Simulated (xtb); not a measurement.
**GFN1-xTB run of GaGeH5SO (SMILES [OH][GeH2][S][GaH2])**

Aim: the vertical ionisation energy of GaGeH5SO at GFN1-xTB, from 2 runs. 

The results are computed with xtb 6.7.1.

19 further runs of the same task are left out: 19 set aside as unsound or not needed.

### Step 1. The system as given

GaGeH5SO: 9 atoms, total charge 0, spin state singlet. As SMILES, `[OH][GeH2][S][GaH2]`. The shape comes from GFN2-xTB, which is rough for such elements, and wasn't checked as a minimum. This is one conformer, not always the lowest.

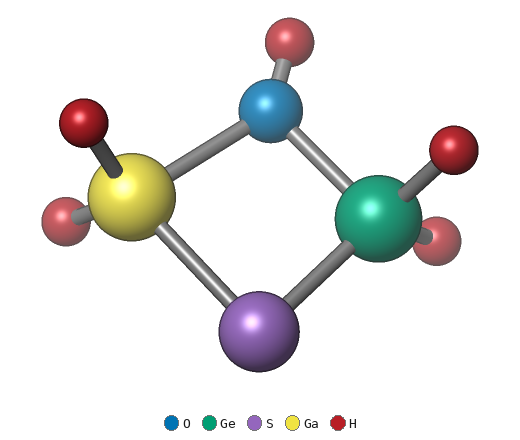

The structure, seen from a chosen angle (oxygen blue, germanium teal, sulfur purple, gallium yellow, hydrogen red).

### Step 2. Energy and forces at GFN1-xTB

detailed.inp reads:

```
$chrg 0
$spin 0
$end
```

start.xyz reads:

```xyz
9
GaGeH5OS
O     -0.67983     0.25020    -0.64286
Ge     1.16945     0.75111    -0.47835
S      1.51385    -0.44107     1.28222
Ga    -0.74539    -1.01750     1.02371
H     -1.25699     0.58424    -1.33447
H      1.06525     2.27412    -0.41038
H      1.71468     0.34263    -1.84469
H     -1.03582    -2.41647     0.41954
H     -1.74519    -0.32725     1.98528
```

Run with:

```bash
$ xtb --grad --gfn1 --json -I detailed.inp -- start.xyz | tee out.txt
```

Output:

```text
* xtb version 6.7.1
[...]
[WARNING] Please study the warnings concerning your input carefully
-1- prog_main_parseArguments: The use of '--gfn1' is discouraged, please use '--gfn 1' next time
########################################################################
[...]
          :  # basis functions                  44          :
[...]
          :  # electrons                        24          :
[...]
          :  Hamiltonian                  GFN1-xTB          :
[...]
          :  net charge                          0          :
          :  unpaired electrons                  0          :
[...]
   *** convergence criteria satisfied after 12 iterations ***
[...]
         ::                     SUMMARY                     ::
         :::::::::::::::::::::::::::::::::::::::::::::::::::::
         :: total energy             -14.182497176554 Eh    ::
         :: gradient norm              0.025028917134 Eh/a0 ::
         :: HOMO-LUMO gap              5.343024431127 eV    ::
         ::.................................................::
         :: SCC energy               -14.236329916038 Eh    ::
         :: -> electrostatic           0.059450686608 Eh    ::
         :: repulsion energy           0.057118185011 Eh    ::
         :: dispersion energy         -0.003285445527 Eh    ::
         :: halogen bond corr.         0.000000000000 Eh    ::
         :: add. restraining           0.000000000000 Eh    ::
         :: total charge              -0.000000000000 e     ::
         :::::::::::::::::::::::::::::::::::::::::::::::::::::
[...]
        12        2.0000           -0.4058672             -11.0442 (HOMO)
        13                         -0.2095146              -5.7012 (LUMO)
[...]
     #   Z sym  total        # sym  WBO       # sym  WBO       # sym  WBO
 ---------------------------------------------------------------------------
     1   8 O    2.172 --     5 H    0.863     2 Ge   0.732     4 Ga   0.474
     2  32 Ge   4.161 --     3 S    1.453     7 H    0.901     6 H    0.901
                             1 O    0.732     4 Ga   0.152
     3  16 S    2.455 --     2 Ge   1.453     4 Ga   0.798
     4  31 Ga   3.173 --     9 H    0.871     8 H    0.871     3 S    0.798
                             1 O    0.474     2 Ge   0.152
     5   1 H    0.880 --     1 O    0.863
     6   1 H    1.003 --     2 Ge   0.901
     7   1 H    1.003 --     2 Ge   0.901
     8   1 H    0.990 --     4 Ga   0.871
     9   1 H    0.990 --     4 Ga   0.871
 ---------------------------------------------------------------------------
[...]
          | TOTAL ENERGY              -14.182497176554 Eh   |
          | GRADIENT NORM               0.025028917134 Eh/α |
          | HOMO-LUMO GAP               5.343024431127 eV   |
           -------------------------------------------------
[...]
```

Standard error:

```text
normal termination of xtb
```

It took 0.038 s on 1 thread of Intel Xeon Platinum 8488C (Sapphire Rapids), shared host.

### Step 3. The doublet cation

xtb.inp reads:

```
$chrg 1
$spin 1
$end
```

input.xyz reads:

```xyz
9

O     -0.679830     0.250200    -0.642860
Ge     1.169450     0.751110    -0.478350
S      1.513850    -0.441070     1.282220
Ga    -0.745390    -1.017500     1.023710
H     -1.256990     0.584240    -1.334470
H      1.065250     2.274120    -0.410380
H      1.714680     0.342630    -1.844690
H     -1.035820    -2.416470     0.419540
H     -1.745190    -0.327250     1.985280
```

Run with:

```bash
$ xtb input.xyz --gfn 1 --input xtb.inp --grad > xtb.out 2> xtb.err
```

Output:

```text
* xtb version 6.7.1
[...]
          :  # basis functions                  44          :
[...]
          :  # electrons                        23          :
[...]
          :  Hamiltonian                  GFN1-xTB          :
[...]
          :  net charge                          1          :
          :  unpaired electrons                  1          :
[...]
   *** convergence criteria satisfied after 14 iterations ***
[...]
         ::                     SUMMARY                     ::
         :::::::::::::::::::::::::::::::::::::::::::::::::::::
         :: total energy             -13.674369315407 Eh    ::
         :: gradient norm              0.029193973063 Eh/a0 ::
         :: HOMO-LUMO gap              5.535503173886 eV    ::
         ::.................................................::
         :: SCC energy               -13.728202054891 Eh    ::
         :: -> electrostatic           0.133072792194 Eh    ::
         :: repulsion energy           0.057118185011 Eh    ::
         :: dispersion energy         -0.003285445527 Eh    ::
         :: halogen bond corr.         0.000000000000 Eh    ::
         :: add. restraining           0.000000000000 Eh    ::
         :: total charge               1.000000000000 e     ::
         :::::::::::::::::::::::::::::::::::::::::::::::::::::
[...]
        12        1.0000           -0.6074294             -16.5290 (HOMO)
        13                         -0.4040034             -10.9935 (LUMO)
[...]
     #   Z sym  total        # sym  WBO       # sym  WBO       # sym  WBO
 ---------------------------------------------------------------------------
     1   8 O    2.202 --     5 H    0.826     2 Ge   0.750     4 Ga   0.494
     2  32 Ge   3.941 --     3 S    1.272     6 H    0.820     7 H    0.820
                             1 O    0.750     4 Ga   0.178
     3  16 S    2.523 --     2 Ge   1.272     4 Ga   0.791     8 H    0.121
                             9 H    0.121
     4  31 Ga   2.976 --     3 S    0.791     9 H    0.732     8 H    0.731
                             1 O    0.494     2 Ge   0.178
     5   1 H    0.846 --     1 O    0.826
     6   1 H    0.997 --     2 Ge   0.820
     7   1 H    0.997 --     2 Ge   0.820
     8   1 H    0.977 --     4 Ga   0.731     3 S    0.121
     9   1 H    0.978 --     4 Ga   0.732     3 S    0.121
 ---------------------------------------------------------------------------
[...]
          | TOTAL ENERGY              -13.674369315407 Eh   |
          | GRADIENT NORM               0.029193973063 Eh/α |
          | HOMO-LUMO GAP               5.535503173886 eV   |
           -------------------------------------------------
[...]
```

Standard error:

```text
normal termination of xtb
```

It took 0.038 s on 1 thread of Intel Xeon Platinum 8488C (Sapphire Rapids), shared host.

### Step 4. What came out

Level: GFN1-xTB.

| quantity | value |
| --- | --- |
| singlet GaGeH5SO: total energy | -14.18250 Eh |
| singlet GaGeH5SO: dipole moment | 4.14 D |
| singlet GaGeH5SO: HOMO energy | -11.04 eV |
| singlet GaGeH5SO: LUMO energy | -5.70 eV |
| singlet GaGeH5SO: HOMO–LUMO gap | 5.34 eV |
| singlet GaGeH5SO: dispersion energy | -8.63 kJ/mol |
| singlet GaGeH5SO: largest force on an atom | 0.750 eV/Å |
| doublet cation: total energy | -13.67437 Eh |
| doublet cation: HOMO energy (partly filled) | -16.53 eV |
| doublet cation: LUMO energy | -10.99 eV |
| doublet cation: dispersion energy | -8.63 kJ/mol |
| doublet cation: largest force on an atom | 0.978 eV/Å |
| vertical ionisation energy (to the doublet cation) | 13.827 eV |

In words: The vertical ionisation energy comes to 13.83 eV (319 kcal/mol). The largest force (singlet GaGeH5SO) is 0.75 eV/Å: the shape isn't a stationary point for this species at this level. xTB total energies overstate such differences by several eV unless an empirical shift is taken off; none is applied here. Mulliken charges (singlet GaGeH5SO) run from -0.58 on O1 to +0.38 on Ge2. Mulliken charges (doublet cation) run from -0.58 on O1 to +0.57 on Ga4.
